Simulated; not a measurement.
# Calculations on C2H7FO2Si2

**1. Relaxation**

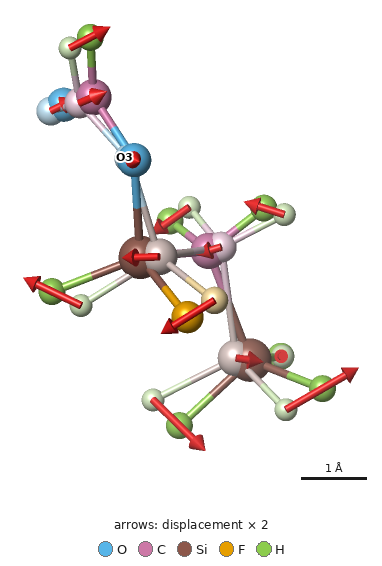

This is a relaxation of C$_{2}$H$_{7}$FO$_{2}$Si$_{2}$. The starting structure is drawn faded, the final one solid; red arrows show the displacements, magnified 2 times. The two geometries are superimposed by the best rigid fit.

A ball-and-stick model, seen from a free direction.

The run was meant to prepare an end point of a later path (hydrogen shift) calculation, from a guessed geometry; whether the relaxed structure still is that end point isn't judged here.

The calculation used an electronic-structure code, RKS PBE-D4/6-31G*.

Input
```yaml
crystal:
  periodic: [false, false, false]
  atoms:
    - { symbol: O, position_ang: [-1.7366, -1.9982, -1.1216] }
    - { symbol: C, position_ang: [-0.7905, -2.6003, -0.8538] }
    - { symbol: O, position_ang: [0.3889, -2.1144, -0.5137] }
    - { symbol: Si, position_ang: [0.821, -0.4799, -0.4396] }
    - { symbol: F, position_ang: [2.2916, -0.3565, -0.0301] }
    - { symbol: C, position_ang: [-0.2727, 0.426, 0.8054] }
    - { symbol: Si, position_ang: [0.1598, 2.1942, 0.6015] }
    - { symbol: H, position_ang: [-0.7118, -3.6816, -0.8541] }
    - { symbol: H, position_ang: [0.6036, 0.0826, -1.7617] }
    - { symbol: H, position_ang: [-1.3379, 0.2401, 0.6619] }
    - { symbol: H, position_ang: [-0.0565, 0.0686, 1.8426] }
    - { symbol: H, position_ang: [-0.1676, 2.6779, -0.7545] }
    - { symbol: H, position_ang: [-0.7345, 3.0182, 1.5273] }
    - { symbol: H, position_ang: [1.5302, 2.4941, 0.9193] }
basis:
  gaussian: { orbitals: "6-31G*" }
hamiltonian:
  xc: pbe
  dispersion: d4
relax:
  f_tol: 0.02
  max_steps: 50
output:
  orbitals: {}
```

Command:
```bash
dft run input.yaml --threads 2 --pin off --max-ram 3072MiB --backend cpu --events-out ev --progress --plain --runs-dir out
```

**Describe the change and its energy.**

The energy falls by 68.1 kJ/mol in 20 accepted moves (25 points after the start). The largest force component goes from 5.4 to 0.02 eV/Å. The line search rejected the trial steps at points 2, 6, 10, 16, 19 of the run, counted from 0. The largest moves after the best rigid fit, 0.66 Å, are those of H12 and H14. Largest moves by element: H 0.66 Å, F 0.51 Å, Si 0.32 Å, C 0.27 Å, O 0.23 Å. Among the contacts that change: Si4–F5 1.532 → 1.622 Å, C6–Si7 1.832 → 1.901 Å, O1–C2 1.153 → 1.221 Å, Si7–H14 1.438 → 1.497 Å. Among the angles between lasting bonds that change: C2–O3–Si4 126.5° → 114.6°, O3–Si4–F5 109.6° → 101.1°, Si4–C6–Si7 104.7° → 112.7°. Among other motions, groups turn about Si4–C6 by about 25°.

**2. Relaxation**

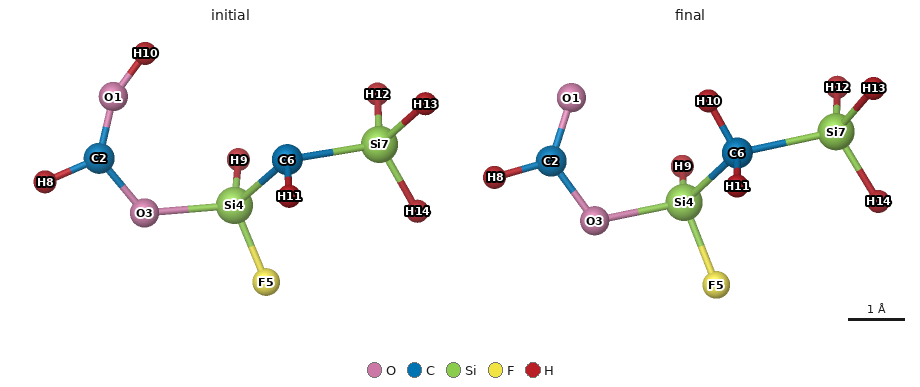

The structure of C₂H₇FO₂Si₂ before (left) and after (right) a relaxation, at one scale.

The picture is a ball-and-stick view, seen at a tilt.

The run was meant to prepare an end point of a later path (hydrogen shift) calculation, from a guessed geometry; whether the relaxed structure still is that end point isn't judged here.

The calculation used RKS PBE-D4/6-31G*.

Input
```yaml
crystal:
  periodic: [false, false, false]
  atoms:
    - { symbol: O, position_ang: [-1.7366, -1.9982, -1.1216] }
    - { symbol: C, position_ang: [-0.7905, -2.6003, -0.8538] }
    - { symbol: O, position_ang: [0.3889, -2.1144, -0.5137] }
    - { symbol: Si, position_ang: [0.821, -0.4799, -0.4396] }
    - { symbol: F, position_ang: [2.2916, -0.3565, -0.0301] }
    - { symbol: C, position_ang: [-0.2727, 0.426, 0.8054] }
    - { symbol: Si, position_ang: [0.1598, 2.1942, 0.6015] }
    - { symbol: H, position_ang: [-0.7118, -3.6816, -0.8541] }
    - { symbol: H, position_ang: [0.6036, 0.0826, -1.7617] }
    - { symbol: H, position_ang: [-2.36592, -1.23664, -1.05768] }
    - { symbol: H, position_ang: [-0.0565, 0.0686, 1.8426] }
    - { symbol: H, position_ang: [-0.1676, 2.6779, -0.7545] }
    - { symbol: H, position_ang: [-0.7345, 3.0182, 1.5273] }
    - { symbol: H, position_ang: [1.5302, 2.4941, 0.9193] }
basis:
  gaussian: { orbitals: "6-31G*" }
hamiltonian:
  xc: pbe
  dispersion: d4
relax:
  f_tol: 0.02
  max_steps: 50
```

Run as
```bash
dft run input.yaml --threads 2 --pin off --max-ram 3072MiB --backend cpu --events-out ev --progress --plain --runs-dir out
```

Q: What changed between the two?

A: The atom that moves furthest after the best rigid fit is H10 (2.13 Å). By element the largest moves are H 2.13 Å, O 0.31 Å, C 0.26 Å, Si 0.25 Å, F 0.19 Å. Among the contacts that change: C6–H10 3.258 → 1.104 Å, O1–H10 0.990 → 2.692 Å, Si4–F5 1.532 → 1.619 Å, O1–C2 1.153 → 1.221 Å. New bonds form, among them: C6–H10 (3.26 → 1.10 Å). Bonds break, among them: O1–H10 (0.99 → 2.69 Å). Bond angles that change, for instance: C2–O3–Si4 126.5° → 115.2°, Si4–C6–Si7 104.7° → 114.1°, O3–Si4–F5 109.6° → 101.2°. After 22 accepted moves (26 points after the start) the energy has fallen by 570.1 kJ/mol. The largest force component goes from 10 to 0.014 eV/Å. The line search rejected the trial steps at points 16, 20, 22, 25 of the run, counted from 0.

**3. Path**

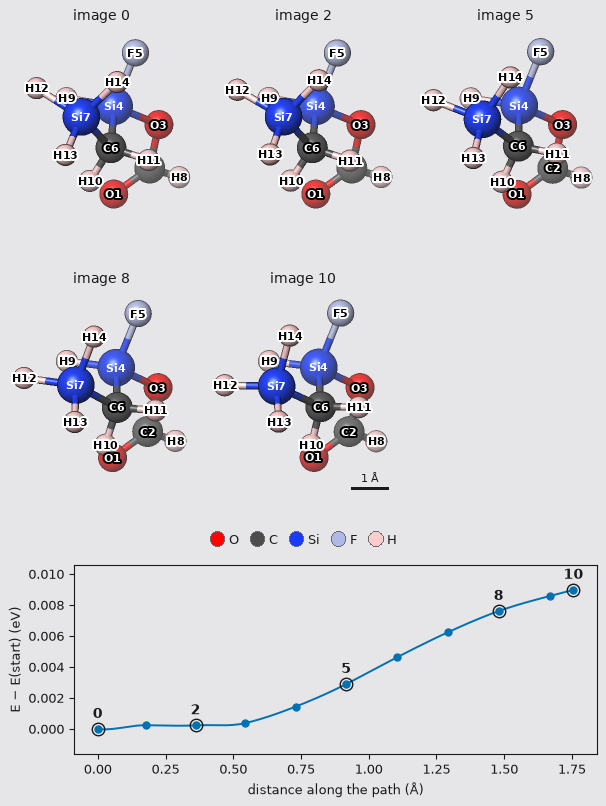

A nudged-elastic-band calculation for C₂H₇FO₂Si₂. Images are numbered from 0 (start) to 10 (end). A ball-and-stick model, seen from a free direction.

These are results of RKS PBE-D4/6-31G* in the program, not measurements. Run with 9 movable images; climbing image; force threshold 0.05 eV/Å; iteration limit 60; starting path through a guess of the saddle point.

Question: Read off the barrier and say what moves.

Answer: No bond forms or breaks between the ends. No barrier shows: the energy is highest at the end, and the end lies 0.009 eV above the start. The band converged in 26 iterations. The largest component of the band force went from 6 to 0.045 eV/Å.

The run took 6.6 min on 2 threads of Intel(R) Xeon(R) 6975P-C (Granite Rapids), with other jobs on the host, peak memory 0.2 GiB.
